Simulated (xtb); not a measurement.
## Geometry relaxation of SiP2H5Cl (part 1 of 2)

System: SiP2H5Cl, SMILES P[SiH](P)Cl.
Method: GFN-FF (xtb 6.7.1 later snapshot).

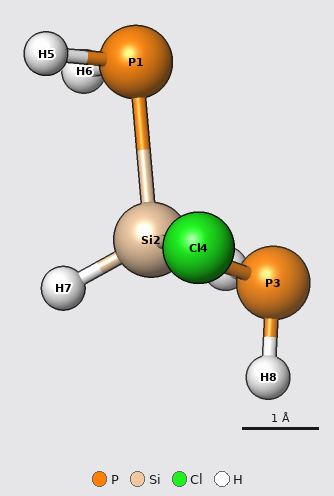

The starting structure (ball-and-stick view, seen at an oblique angle; atoms are numbered from 1 in the order of the input). Bond lengths as drawn: Cl–Si 2.00 Å, H–P 1.27 to 1.44 Å, H–Si 1.35 Å and P–Si 2.22 to 2.39 Å.

### The input (struc.xyz)
```
9
ClH5P2Si
P     -1.22585000     1.46485000    -0.66822000
Si     0.34405000    -0.32446000    -0.48008000
P     -0.30504000    -1.45120000     1.32196000
Cl    -0.07647000    -1.35090000    -2.13950000
H     -0.50918000     2.18956000    -1.58361000
H     -0.61717000     2.20856000     0.41006000
H      1.62198000     0.09693000    -0.48809000
H      0.65133000    -2.27632000     1.39638000
H      0.02827000    -0.57685000     2.22606000
```

Run on 1 thread of Arm Neoverse V2, 24 GiB of memory available, shared host.

Command:
```bash
xtb -o lax --gfnff --parallel 1 -- struc.xyz > out.txt 2> xtb.err
```

### Log
```
* xtb version 6.7.1
   ID    Z sym.   atoms
    1   15 P      1, 3
    2   14 Si     2
    3   17 Cl     4
    4    1 H      5-9

           -------------------------------------------------
          |                Calculation Setup                |
           -------------------------------------------------

          program call               : xtb -o lax --gfnff --parallel 1 -- struc.xyz
          coordinate file            : struc.xyz
          omp threads                :                     1

          ==================== Thresholds ====================
          CN  :   150.00000
          rep :   500.00000
          disp:  2500.00000
          HB1 :   250.00000
          HB2 :   450.00000

          Pauling EN used:
          Z : 1  EN :  2.20
          Z :14  EN :  1.90
          Z :15  EN :  2.19
          Z :17  EN :  3.16
          electric field strengths (au): 0.000

           -------------------------------------------------
          |           Force Field Initialization            |
           -------------------------------------------------

          distances ...
          ----------------------------------------
          generating topology and atomic info file ...
          pair mat ...
          computing topology distances matrix with Floyd-Warshall algo ...
          making topology EEQ charges ...
          #fragments for EEQ constrain: 1
          ----------------------------------------
          generating topology and atomic info file ...
          pair mat ...
          computing topology distances matrix with Floyd-Warshall algo ...
          making topology EEQ charges ...
          #fragments for EEQ constrain: 1
          rings ...
          # BATM   32
          # H in HB   5

  atom   neighbors  erfCN metchar sp-hybrid imet pi  qest     coordinates
    1  P       3    2.77   0.01         3    0    0  -0.016   -2.316521    2.768165   -1.262753
    2  Si      4    3.46   0.02         3    0    0   0.121    0.650160   -0.613141   -0.907220
    3  P       3    2.79   0.00         3    0    0  -0.016   -0.576442   -2.742371    2.498142
    4  Cl      1    0.99   0.00         0    0    0  -0.199   -0.144507   -2.552831   -4.043069
    5  H       1    0.98   0.00         0    0    0   0.025   -0.962211    4.137669   -2.992589
    6  H       1    0.97   0.00         0    0    0   0.025   -1.166282    4.173574    0.774901
    7  H       1    0.98   0.00         0    0    0   0.008    3.065098    0.183171   -0.922356
    8  H       1    0.98   0.00         0    0    0   0.025    1.230835   -4.301621    2.638776
    9  H       1    0.98   0.00         0    0    0   0.025    0.053423   -1.090089    4.206644

          #atoms :   9
          #bonds :   8
          #angl  :   12
          #tors  :   12
          #nmol  :   1
          #optfrag :   1
           -------------------------------------------------
          |                   G F N - F F                   |
          |          A general generic force-field          |
          |                  Version 1.0.3                  |
           -------------------------------------------------
          Number of HB bonds (bound hydrogen)     22
          Number of HB bonds (unbound hydrogen)   8
          Number of XB bonds                      0

 E+G (total)                   0 d,  0 h,  0 min,  0.000 sec
 distance/D3 list               ...        0 min,  0.000 sec (  1.377%)
 non bonded repulsion           ...        0 min,  0.000 sec (  5.112%)
 dCN                            ...        0 min,  0.000 sec (  3.665%)
 EEQ energy and q               ...        0 min,  0.000 sec ( 14.662%)
 D3                             ...        0 min,  0.000 sec (  8.325%)
 EEQ gradient                   ...        0 min,  0.000 sec (  2.673%)
 bonds                          ...        0 min,  0.000 sec (  8.797%)
 bend and torsion               ...        0 min,  0.000 sec ( 13.294%)
 bonded ATM                     ...        0 min,  0.000 sec (  3.382%)
 HB/XB (incl list setup)        ...        0 min,  0.000 sec ( 29.025%)

         :::::::::::::::::::::::::::::::::::::::::::::::::::::
         ::                     SUMMARY                     ::
         :::::::::::::::::::::::::::::::::::::::::::::::::::::
         :: total energy              -0.651332224403 Eh    ::
         :: gradient norm              0.130183816186 Eh/a0 ::
         ::.................................................::
         :: bond energy               -0.704828027219 Eh    ::
         :: angle energy               0.023434931926 Eh    ::
         :: torsion energy             0.000027446506 Eh    ::
         :: repulsion energy           0.044973202595 Eh    ::
         :: electrostat energy        -0.008766709572 Eh    ::
         :: dispersion energy         -0.006121428570 Eh    ::
         :: HB energy                 -0.000000072097 Eh    ::
         :: XB energy                  0.000000000000 Eh    ::
         :: bonded atm energy         -0.000051567972 Eh    ::
         :: external energy            0.000000000000 Eh    ::
         :: add. restraining           0.000000000000 Eh    ::
         :: total charge               0.000000000000 e     ::
         :::::::::::::::::::::::::::::::::::::::::::::::::::::

      -----------------------------------------------------------
     |                   =====================                   |
     |                        A N C O P T                        |
     |                   =====================                   |
     |               Approximate Normal Coordinate               |
     |                Rational Function Optimizer                |
      -----------------------------------------------------------

          ...................................................
          :                      SETUP                      :
          :.................................................:
          :   optimization level               lax          :
          :   max. optcycles                   200          :
          :   ANC micro-cycles                  20          :
          :   degrees of freedom                21          :
          :.................................................:
          :   RF solver                   davidson          :
          :   write xtbopt.log                true          :
          :   linear?                        false          :
          :   energy convergence         0.2000000E-04 Eh   :
          :   grad. convergence          0.2500000E-02 Eh/α :
          :   maximum RF displ.          1.0000000          :
          :   Hlow (freq-cutoff)         0.1000000E-01      :
          :   Hmax (freq-cutoff)         5.0000000          :
          :   S6 in model hess.         20.0000000          :
          ...................................................

generating ANC from exact Hessian ...
Using GFN-FF Lindh-Hessian
 Shifting diagonal of input Hessian by    9.9710922720099866E-003
 Lowest  eigenvalues of input Hessian
    0.000000    0.000000    0.000000    0.000000    0.000000    0.000000
    0.010000    0.010084    0.010548    0.012199    0.012957    0.014036
    0.016817    0.020236    0.025783    0.036312    0.063911    0.082054
 Highest eigenvalues
    0.452428    0.619995    0.824171    0.930652    1.085396    1.266649

........................................................................
.............................. CYCLE    1 ..............................
........................................................................
     iter. time                 ...        0 min,  0.000 sec
 * total energy  :    -0.6513322 Eh     change        0.0000000E+00 Eh
   gradient norm :     0.1301838 Eh/α   predicted     0.0000000E+00 (   0.00%)
   displ. norm   :     0.3539505 α      lambda       -0.2910508E-01
   maximum displ.:     0.2073739 α      in ANC's #13, #14, #16, ...

........................................................................
.............................. CYCLE    2 ..............................
........................................................................
     iter. time                 ...        0 min,  0.000 sec
 * total energy  :    -0.6707419 Eh     change       -0.1940968E-01 Eh
   gradient norm :     0.0660793 Eh/α   predicted    -0.1637569E-01 ( -15.63%)
   displ. norm   :     0.4128080 α      lambda       -0.1427637E-01
   maximum displ.:     0.2114440 α      in ANC's #8, #11, #4, ...

........................................................................
.............................. CYCLE    3 ..............................
........................................................................
     iter. time                 ...        0 min,  0.000 sec
 * total energy  :    -0.6788144 Eh     change       -0.8072510E-02 Eh
   gradient norm :     0.0165509 Eh/α   predicted    -0.8354610E-02 (   3.49%)
   displ. norm   :     0.2503919 α      lambda       -0.1880592E-02
   maximum displ.:     0.1258839 α      in ANC's #3, #6, #5, ...

........................................................................
.............................. CYCLE    4 ..............................
........................................................................
     iter. time                 ...        0 min,  0.000 sec
 * total energy  :    -0.6800636 Eh     change       -0.1249145E-02 Eh
   gradient norm :     0.0142642 Eh/α   predicted    -0.9992483E-03 ( -20.01%)
   displ. norm   :     0.2312768 α      lambda       -0.1130645E-02
   maximum displ.:     0.1177529 α      in ANC's #6, #5, #3, ...

........................................................................
.............................. CYCLE    5 ..............................
........................................................................
     iter. time                 ...        0 min,  0.000 sec
 * total energy  :    -0.6808599 Eh     change       -0.7963030E-03 Eh
   gradient norm :     0.0126427 Eh/α   predicted    -0.5955611E-03 ( -25.21%)
   displ. norm   :     0.2090722 α      lambda       -0.7575509E-03
   maximum displ.:     0.0883215 α      in ANC's #3, #2, #4, ...

........................................................................
.............................. CYCLE    6 ..............................
........................................................................
     iter. time                 ...        0 min,  0.000 sec
 * total energy  :    -0.6813944 Eh     change       -0.5345484E-03 Eh
   gradient norm :     0.0085097 Eh/α   predicted    -0.3953327E-03 ( -26.04%)
   displ. norm   :     0.2096791 α      lambda       -0.4729137E-03
   maximum displ.:     0.1107788 α      in ANC's #3, #2, #1, ...

........................................................................
.............................. CYCLE    7 ..............................
........................................................................
     iter. time                 ...        0 min,  0.000 sec
 * total energy  :    -0.6817129 Eh     change       -0.3184728E-03 Eh
   gradient norm :     0.0053990 Eh/α   predicted    -0.2468534E-03 ( -22.49%)
   displ. norm   :     0.1393611 α      lambda       -0.1992685E-03
   maximum displ.:     0.0843063 α      in ANC's #3, #2, #1, ...

........................................................................
.............................. CYCLE    8 ..............................
........................................................................
     iter. time                 ...        0 min,  0.000 sec
 * total energy  :    -0.6818387 Eh     change       -0.1258056E-03 Eh
   gradient norm :     0.0029520 Eh/α   predicted    -0.1015682E-03 ( -19.27%)
   displ. norm   :     0.0929090 α      lambda       -0.7411062E-04
   maximum displ.:     0.0572600 α      in ANC's #3, #2, #1, ...
```

Run time: the xtb run behind this (9 atoms in its input) took 0.01 s (wall time) on one thread of Arm Neoverse V2. The machine was shared, so the time is rough.
